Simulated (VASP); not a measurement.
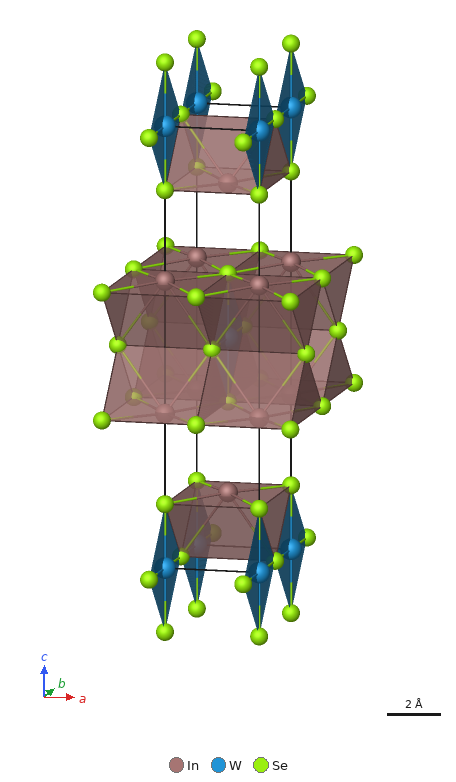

The starting structure (polyhedral view of the cell 2 times as large as that of the calculation, set on its symmetry axes, seen slightly off an axis; polyhedra are completed across the faces of the cell). An atom can appear more than once, as a periodic image.

# In2WSe3: geometry relaxation (part 1 of 4)

- system: In2WSe3 (Immm, 6 atoms in the cell)
- method: Kohn-Sham DFT of a periodic cell, PBE, VASP PAW PBE potentials, recommended (VASP 6.6.1)

The structure was built on a prototype by a generator; it need not be a known phase. The run did not end well.

## OSZICAR
```
N       E                     dE             d eps       ncg     rms          rms(c)
DAV:   1     0.577870648824E+03    0.57787E+03   -0.26982E+04 11700   0.187E+03
DAV:   2     0.460573047401E+02   -0.53181E+03   -0.52357E+03 11898   0.484E+02
DAV:   3    -0.252233802388E+02   -0.71281E+02   -0.69209E+02 14678   0.173E+02
DAV:   4    -0.296087235435E+02   -0.43853E+01   -0.43224E+01 14188   0.407E+01
DAV:   5    -0.297822860720E+02   -0.17356E+00   -0.17284E+00 15818   0.859E+00    0.161E+01
DAV:   6    -0.295166561060E+02    0.26563E+00   -0.29409E+01 14554   0.188E+01    0.780E+00
DAV:   7    -0.281747223797E+02    0.13419E+01   -0.17064E+01 15612   0.155E+01    0.546E+00
DAV:   8    -0.279546583771E+02    0.22006E+00   -0.12581E+00 14934   0.489E+00    0.187E+00
DAV:   9    -0.279539855905E+02    0.67279E-03   -0.17558E-01 14856   0.193E+00    0.602E-01
DAV:  10    -0.279528161964E+02    0.11694E-02   -0.38442E-02 15044   0.132E+00    0.362E-01
DAV:  11    -0.279519703603E+02    0.84584E-03   -0.98200E-03 14702   0.523E-01    0.816E-02
DAV:  12    -0.279519037168E+02    0.66644E-04   -0.10651E-03 16968   0.183E-01    0.400E-02
DAV:  13    -0.279519366770E+02   -0.32960E-04   -0.10803E-04 14406   0.505E-02    0.183E-02
DAV:  14    -0.279519418414E+02   -0.51644E-05   -0.11564E-05 14674   0.341E-02    0.120E-02
DAV:  15    -0.279519408539E+02    0.98751E-06   -0.92682E-06 11846   0.203E-02
   1 F= -.27951941E+02 E0= -.27938886E+02  d E =-.279519E+02
       N       E                     dE             d eps       ncg     rms          rms(c)
DAV:   1    -0.280155438640E+02   -0.63602E-01   -0.19473E+00 13206   0.118E+01    0.147E+00
DAV:   2    -0.279844429836E+02    0.31101E-01   -0.33574E-01 13872   0.406E+00    0.852E-01
DAV:   3    -0.279664228210E+02    0.18020E-01   -0.14060E-01 15786   0.168E+00    0.464E-01
DAV:   4    -0.279606592394E+02    0.57636E-02   -0.22972E-02 13314   0.107E+00    0.186E-01
DAV:   5    -0.279605262687E+02    0.13297E-03   -0.23824E-03 16976   0.317E-01    0.137E-01
DAV:   6    -0.279604777445E+02    0.48524E-04   -0.23906E-04 17330   0.114E-01    0.675E-02
DAV:   7    -0.279604740667E+02    0.36778E-05   -0.62528E-05 18304   0.670E-02    0.240E-02
DAV:   8    -0.279604749245E+02   -0.85778E-06   -0.87859E-06 12630   0.240E-02
   2 F= -.27960475E+02 E0= -.27948002E+02  d E =-.853407E-02
       N       E                     dE             d eps       ncg     rms          rms(c)
DAV:   1    -0.284710757655E+02   -0.51060E+00   -0.17571E+01 13302   0.347E+01    0.449E+00
DAV:   2    -0.281644928020E+02    0.30658E+00   -0.28613E+00 13830   0.124E+01    0.240E+00
DAV:   3    -0.280243354062E+02    0.14016E+00   -0.13131E+00 16062   0.501E+00    0.141E+00
DAV:   4    -0.279714661758E+02    0.52869E-01   -0.22220E-01 12810   0.308E+00    0.585E-01
DAV:   5    -0.279698006109E+02    0.16656E-02   -0.19257E-02 16644   0.948E-01    0.408E-01
DAV:   6    -0.279693761015E+02    0.42451E-03   -0.21841E-03 18350   0.349E-01    0.207E-01
DAV:   7    -0.279693448337E+02    0.31268E-04   -0.34605E-04 17882   0.167E-01    0.630E-02
DAV:   8    -0.279693463018E+02   -0.14680E-05   -0.53017E-05 14022   0.574E-02    0.189E-02
DAV:   9    -0.279693464113E+02   -0.10956E-06   -0.27548E-06 10770   0.112E-02
   3 F= -.27969346E+02 E0= -.27957714E+02  d E =-.174056E-01
       N       E                     dE             d eps       ncg     rms          rms(c)
DAV:   1    -0.279875230191E+02   -0.18177E-01   -0.62431E-01 12892   0.689E+00    0.830E-01
DAV:   2    -0.279778911513E+02    0.96319E-02   -0.11121E-01 12876   0.232E+00    0.488E-01
DAV:   3    -0.279717457066E+02    0.61454E-02   -0.45711E-02 16126   0.979E-01    0.260E-01
DAV:   4    -0.279699213093E+02    0.18244E-02   -0.68684E-03 13504   0.607E-01    0.104E-01
DAV:   5    -0.279698536593E+02    0.67650E-04   -0.74291E-04 17194   0.176E-01    0.739E-02
DAV:   6    -0.279698294576E+02    0.24202E-04   -0.74590E-05 16880   0.645E-02    0.337E-02
DAV:   7    -0.279698259607E+02    0.34969E-05   -0.19345E-05 18126   0.364E-02    0.140E-02
DAV:   8    -0.279698260874E+02   -0.12672E-06   -0.28041E-06 10108   0.125E-02
   4 F= -.27969826E+02 E0= -.27958126E+02  d E =-.178852E-01
       N       E                     dE             d eps       ncg     rms          rms(c)
DAV:   1    -0.279850652887E+02   -0.15239E-01   -0.21796E+00 15008   0.913E+00    0.980E-01
DAV:   2    -0.279762024746E+02    0.88628E-02   -0.69081E-02 16666   0.226E+00    0.416E-01
DAV:   3    -0.279742539469E+02    0.19485E-02   -0.35088E-02 15918   0.937E-01    0.375E-01
DAV:   4    -0.279710038333E+02    0.32501E-02   -0.12977E-02 13190   0.547E-01    0.101E-01
DAV:   5    -0.279708860943E+02    0.11774E-03   -0.10688E-03 16470   0.192E-01    0.684E-02
DAV:   6    -0.279708694247E+02    0.16670E-04   -0.85875E-05 14474   0.697E-02    0.353E-02
DAV:   7    -0.279708587321E+02    0.10693E-04   -0.21629E-05 18136   0.475E-02    0.101E-02
DAV:   8    -0.279708593540E+02   -0.62191E-06   -0.42775E-06 11356   0.162E-02
   5 F= -.27970859E+02 E0= -.27958581E+02  d E =-.103327E-02
       N       E                     dE             d eps       ncg     rms          rms(c)
DAV:   1    -0.279735302244E+02   -0.26715E-02   -0.31565E-01 14622   0.336E+00    0.381E-01
DAV:   2    -0.279722644887E+02    0.12657E-02   -0.10755E-02 16892   0.870E-01    0.159E-01
DAV:   3    -0.279719764059E+02    0.28808E-03   -0.50712E-03 16384   0.360E-01    0.143E-01
DAV:   4    -0.279715139593E+02    0.46245E-03   -0.18250E-03 13270   0.203E-01    0.413E-02
DAV:   5    -0.279714981731E+02    0.15786E-04   -0.15732E-04 16434   0.747E-02    0.275E-02
DAV:   6    -0.279714980719E+02    0.10122E-06   -0.13492E-05 14080   0.277E-02    0.142E-02
DAV:   7    -0.279714986386E+02   -0.56669E-06   -0.22445E-06  9276   0.188E-02
   6 F= -.27971499E+02 E0= -.27959437E+02  d E =-.167255E-02
       N       E                     dE             d eps       ncg     rms          rms(c)
DAV:   1    -0.279713520843E+02    0.14599E-03   -0.22335E+00 14440   0.742E+00    0.747E-01
DAV:   2    -0.279772249378E+02   -0.58729E-02   -0.11772E-01 13436   0.212E+00    0.303E-01
DAV:   3    -0.279758064229E+02    0.14185E-02   -0.25133E-02 15752   0.877E-01    0.264E-01
DAV:   4    -0.279748894061E+02    0.91702E-03   -0.43161E-03 14660   0.365E-01    0.172E-01
DAV:   5    -0.279747235634E+02    0.16584E-03   -0.69629E-04 16516   0.293E-01    0.649E-02
DAV:   6    -0.279747208169E+02    0.27466E-05   -0.72136E-05 16256   0.579E-02    0.389E-02
DAV:   7    -0.279747211552E+02   -0.33829E-06   -0.11832E-05 16994   0.262E-02    0.114E-02
DAV:   8    -0.279747217308E+02   -0.57563E-06   -0.21834E-06  8202   0.133E-02
   7 F= -.27974722E+02 E0= -.27962322E+02  d E =-.322309E-02
       N       E                     dE             d eps       ncg     rms          rms(c)
DAV:   1    -0.279571178307E+02    0.17603E-01   -0.20002E+01 14444   0.214E+01    0.212E+00
DAV:   2    -0.280084229800E+02   -0.51305E-01   -0.10069E+00 15238   0.675E+00    0.100E+00
DAV:   3    -0.279895121731E+02    0.18911E-01   -0.15687E-01 16828   0.238E+00    0.713E-01
DAV:   4    -0.279827116889E+02    0.68005E-02   -0.31673E-02 14840   0.117E+00    0.419E-01
DAV:   5    -0.279810324452E+02    0.16792E-02   -0.57994E-03 16566   0.852E-01    0.203E-01
DAV:   6    -0.279810193078E+02    0.13137E-04   -0.59678E-04 13820   0.159E-01    0.126E-01
DAV:   7    -0.279809950258E+02    0.24282E-04   -0.10629E-04 17964   0.141E-01    0.240E-02
DAV:   8    -0.279809959274E+02   -0.90155E-06   -0.35555E-05 17466   0.520E-02    0.141E-02
DAV:   9    -0.279809959015E+02    0.25871E-07   -0.22674E-06  8974   0.119E-02
   8 F= -.27980996E+02 E0= -.27968841E+02  d E =-.949726E-02
       N       E                     dE             d eps       ncg     rms          rms(c)
DAV:   1    -0.279391385543E+02    0.41857E-01   -0.81530E+01 13964   0.432E+01    0.456E+00
DAV:   2    -0.280397150348E+02   -0.10058E+00   -0.38007E+00 16342   0.138E+01    0.174E+00
DAV:   3    -0.279971036197E+02    0.42611E-01   -0.63905E-01 17194   0.374E+00    0.131E+00
DAV:   4    -0.279714270270E+02    0.25677E-01   -0.13155E-01 13064   0.172E+00    0.746E-01
DAV:   5    -0.279670633260E+02    0.43637E-02   -0.20346E-02 15620   0.139E+00    0.351E-01
DAV:   6    -0.279671225624E+02   -0.59236E-04   -0.22018E-03 14264   0.343E-01    0.243E-01
DAV:   7    -0.279671371204E+02   -0.14558E-04   -0.27070E-04 18088   0.132E-01    0.733E-02
DAV:   8    -0.279671323884E+02    0.47319E-05   -0.73916E-05 16306   0.960E-02    0.289E-02
DAV:   9    -0.279671321745E+02    0.21394E-06   -0.12021E-05 12578   0.270E-02    0.127E-02
DAV:  10    -0.279671323452E+02   -0.17067E-06   -0.10478E-06  6676   0.875E-03
   9 F= -.27967132E+02 E0= -.27955336E+02  d E =0.436629E-02
       N       E                     dE             d eps       ncg     rms          rms(c)
DAV:   1    -0.280846770041E+02   -0.11754E+00   -0.64691E+01 17428   0.487E+01    0.291E+00
DAV:   2    -0.280482766697E+02    0.36400E-01   -0.15112E+00 14102   0.987E+00    0.141E+00
DAV:   3    -0.280036305596E+02    0.44646E-01   -0.46988E-01 17386   0.339E+00    0.937E-01
DAV:   4    -0.279824335932E+02    0.21197E-01   -0.84371E-02 13918   0.202E+00    0.348E-01
DAV:   5    -0.279818021398E+02    0.63145E-03   -0.98187E-03 17520   0.564E-01    0.248E-01
DAV:   6    -0.279816095128E+02    0.19263E-03   -0.75614E-04 15194   0.172E-01    0.147E-01
DAV:   7    -0.279815275316E+02    0.81981E-04   -0.31017E-04 18486   0.176E-01    0.371E-02
DAV:   8    -0.279815315548E+02   -0.40232E-05   -0.61784E-05 13276   0.508E-02    0.162E-02
DAV:   9    -0.279815317795E+02   -0.22464E-06   -0.46142E-06 12966   0.114E-02
  10 F= -.27981532E+02 E0= -.27969629E+02  d E =-.100331E-01
       N       E                     dE             d eps       ncg     rms          rms(c)
DAV:   1    -0.279823726932E+02   -0.84114E-03   -0.22101E+00 12368   0.662E+00    0.478E-01
DAV:   2    -0.279852347878E+02   -0.28621E-02   -0.60424E-02 16992   0.177E+00    0.195E-01
DAV:   3    -0.279846321406E+02    0.60265E-03   -0.26528E-03 15832   0.303E-01    0.135E-01
DAV:   4    -0.279844512542E+02    0.18089E-03   -0.14978E-03 16580   0.178E-01    0.104E-01
DAV:   5    -0.279842648788E+02    0.18638E-03   -0.52117E-04 15594   0.131E-01    0.319E-02
DAV:   6    -0.279842610384E+02    0.38404E-05   -0.67635E-05 16414   0.504E-02    0.181E-02
DAV:   7    -0.279842608392E+02    0.19915E-06   -0.52506E-06 12184   0.174E-02
  11 F= -.27984261E+02 E0= -.27972206E+02  d E =-.272906E-02
       N       E                     dE             d eps       ncg     rms          rms(c)
DAV:   1    -0.279549015572E+02    0.29359E-01   -0.19641E+01 12416   0.204E+01    0.171E+00
DAV:   2    -0.279972708793E+02   -0.42369E-01   -0.74403E-01 17376   0.576E+00    0.713E-01
DAV:   3    -0.279912020260E+02    0.60689E-02   -0.23891E-02 15976   0.116E+00    0.485E-01
DAV:   4    -0.279896314065E+02    0.15706E-02   -0.14781E-02 17596   0.643E-01    0.389E-01
DAV:   5    -0.279874521963E+02    0.21792E-02   -0.69239E-03 15800   0.503E-01    0.127E-01
DAV:   6    -0.279873920417E+02    0.60155E-04   -0.82127E-04 16016   0.182E-01    0.610E-02
DAV:   7    -0.279873920090E+02    0.32721E-07   -0.77132E-05 15466   0.717E-02    0.348E-02
DAV:   8    -0.279873924436E+02   -0.43460E-06   -0.90405E-06 17786   0.243E-02
  12 F= -.27987392E+02 E0= -.27975081E+02  d E =-.586066E-02
       N       E                     dE             d eps       ncg     rms          rms(c)
DAV:   1    -0.279870119462E+02    0.38006E-03   -0.26645E-01 12350   0.229E+00    0.188E-01
DAV:   2    -0.279875585759E+02   -0.54663E-03   -0.94802E-03 17148   0.744E-01    0.773E-02
DAV:   3    -0.279874877760E+02    0.70800E-04   -0.29235E-04 15404   0.108E-01    0.527E-02
DAV:   4    -0.279874663114E+02    0.21465E-04   -0.19621E-04 15144   0.591E-02    0.409E-02
DAV:   5    -0.279874387944E+02    0.27517E-04   -0.77505E-05 15290   0.549E-02    0.112E-02
DAV:   6    -0.279874387773E+02    0.17149E-07   -0.10264E-05 15630   0.194E-02    0.666E-03
  13 F= -.27987439E+02 E0= -.27975146E+02  d E =-.245853E-01
```

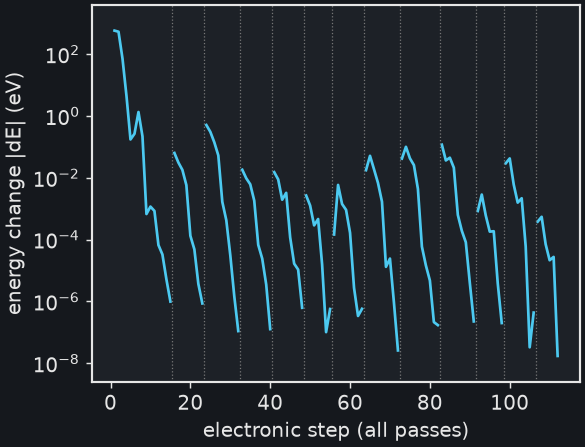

Convergence of the self-consistent field: energy change |dE| against the electronic step. Each stretch between dotted lines is the SCF of one geometry step of a relaxation. The 13 ionic steps take 6 to 15 electronic steps each. The density is held fixed in the first few steps, and dE rises again when its update begins.

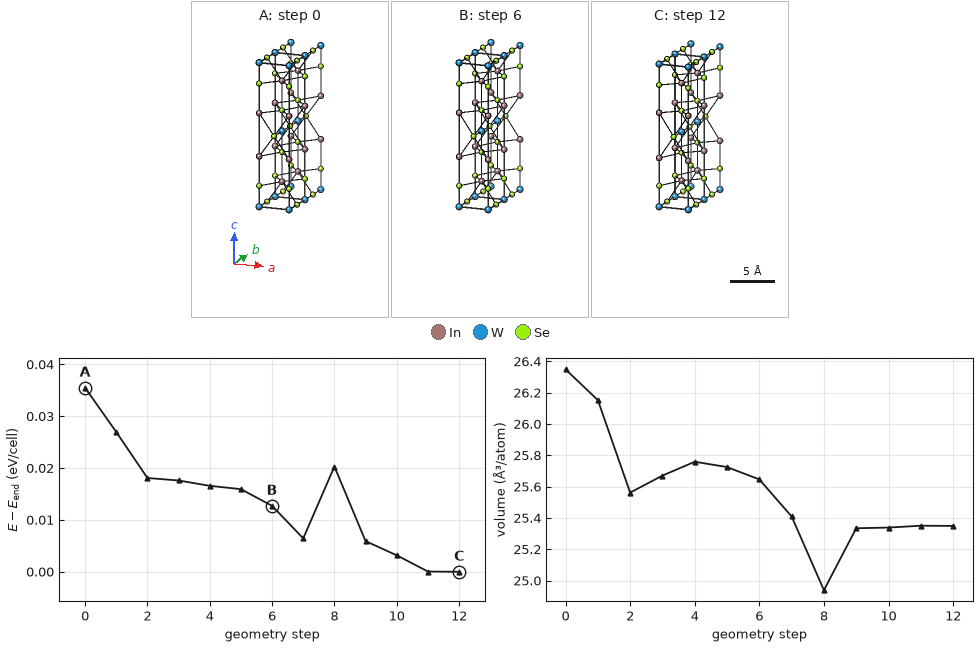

Frames of the relaxation (ball-and-stick view of the cell 2 times as large as that of the calculation, set on its symmetry axes, repeated 1 × 2 × 1, seen slightly off an axis) above the curves, on which the letters mark them (steps are counted from 0).

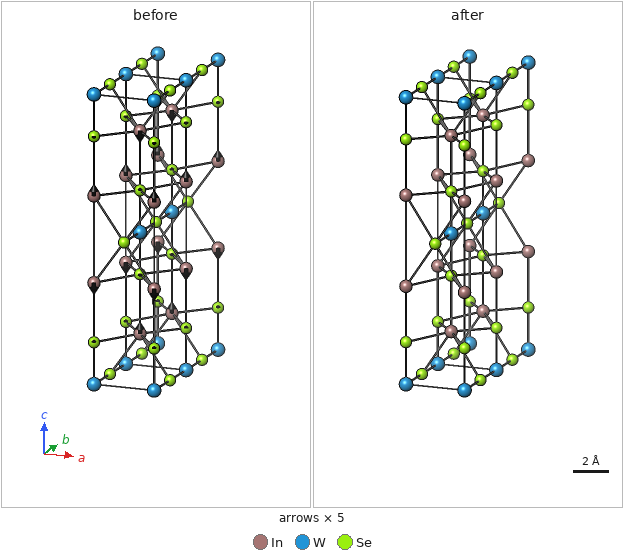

Before (left) and after (right) the relaxation, at one scale (ball-and-stick view of the cell 2 times as large as that of the calculation, set on its symmetry axes, repeated 1 × 2 × 1, seen slightly off an axis). The black arrows give the displacements (without the part carried along by the change of the cell), magnified 5 times. The run was cut off at its time limit before the relaxation converged, so the last structure is only a point on the way. After 12 geometry steps the energy has fallen by 35.5 meV per cell of the calculation. The largest force component goes from 0.13 to 0.02 eV/Å. The largest moves relative to the cell, 0.15 Å, are those of In1 and In2. Largest moves by element: In 0.15 Å, Se 0.03 Å. W stays in place. The drawn cell changes as follows: a 3.726 → 3.627 Å (−2.7 %), b 4.924 → 4.915 Å (−0.2 %), c 17.234 → 17.065 Å (−1.0 %); the volume changes by −3.8 %. Distances before and after: In1–Se4 3.538 → 3.323 Å, In1–Se6 3.187 → 3.259 Å, In1–Se5 3.089 → 3.061 Å, W3–Se4 2.493 → 2.502 Å. Among the angles that change: In1–Se5–In1 176.5° → 172.3°, In1–Se6–In1 71.5° → 67.6°, In1–Se6–In2 108.5° → 112.4°. The space group stays Immm (No. 71). (Atoms are counted from 1 in the order of the input.)

## Parts of OUTCAR
```
PREC = Accurate
   ENCUT = 520
   EDIFF = 1E-6
   ISMEAR = 0
   LREAL = F
   LASPH = T
   NELM = 120
   ISIF = 3
   GGA = PE
   IBRION = 2
   NSW = 90
   EDIFFG = -0.01

 ion  position               nearest neighbor table
   1  0.350  0.350  0.000-   5 3.09   5 3.09   5 3.09   5 3.09   6 3.19   6 3.19
   2  0.650  0.650  0.000-   4 3.09   4 3.09   4 3.09   4 3.09   6 3.19   6 3.19
   3  0.000  0.000  0.000-   6 2.46   6 2.46   4 2.49   5 2.49
   4  0.145  0.145  0.000-   3 2.49   2 3.09   2 3.09   2 3.09   2 3.09
   5  0.855  0.855  0.000-   3 2.49   1 3.09   1 3.09   1 3.09   1 3.09
   6  0.500  0.000  0.500-   3 2.46   3 2.46   2 3.19   2 3.19   1 3.19   1 3.19

  LATTYP: Found a body centered orthorhombic cell.
 ALAT       =     3.7260000000
 B/A-ratio  =     1.3215244230
 C/A-ratio  =     4.6253354804

  Lattice vectors:

 A1 = (  -1.8630000000,   2.4620000000,   8.6170000000)
 A2 = (   1.8630000000,  -2.4620000000,   8.6170000000)
 A3 = (   1.8630000000,   2.4620000000,  -8.6170000000)

Analysis of symmetry for initial positions (statically):
=====================================================================
 Subroutine PRICEL returns:
 Original cell was already a primitive cell.

 Routine SETGRP: Setting up the symmetry group for a
 body centered orthorhombic supercell.

 Subroutine GETGRP returns: Found  8 space group operations
 (whereof  8 operations were pure point group operations)
 out of a pool of  8 trial point group operations.

The static configuration has the point symmetry D_2h.

Analysis of symmetry for dynamics (positions and initial velocities):
=====================================================================
 Subroutine PRICEL returns:
 Original cell was already a primitive cell.

 Routine SETGRP: Setting up the symmetry group for a
 body centered orthorhombic supercell.

 Subroutine GETGRP returns: Found  8 space group operations
 (whereof  8 operations were pure point group operations)
 out of a pool of  8 trial point group operations.

The dynamic configuration has the point symmetry D_2h.

 Subroutine INISYM returns: Found  8 space group operations
 (whereof  8 operations are pure point group operations),
 and found     1 'primitive' translations

----------------------------------------------------------------------------------------

                                     Primitive cell

  volume of cell :     158.0946

  direct lattice vectors                    reciprocal lattice vectors
    -1.863000000  2.462000000  8.617000000     0.000000000  0.203086921  0.058024835
     1.863000000 -2.462000000  8.617000000     0.268384326  0.000000000  0.058024835
     1.863000000  2.462000000 -8.617000000     0.268384326  0.203086921  0.000000000

  length of vectors
     9.153409310  9.153409310  9.153409310     0.211213586  0.274585193  0.336562690

  position of ions in fractional coordinates (direct lattice)
     0.349947780  0.349947780  0.000000000
     0.650052220  0.650052220  0.000000000
     0.000000000  0.000000000  0.000000000
     0.144655910  0.144655910  0.000000000
     0.855344090  0.855344090  0.000000000
     0.500000000  0.000000000  0.500000000
```

Time and hardware: the PBE cell relaxation behind this (6 atoms in its input) was stopped at its time limit after 70 min of wall time on 4 MPI ranks of Intel Xeon 6975P-C (Granite Rapids). Launch command: `mpirun -np 4 vasp_std > vasp.out`. The host was shared with other jobs, which can slow a run.
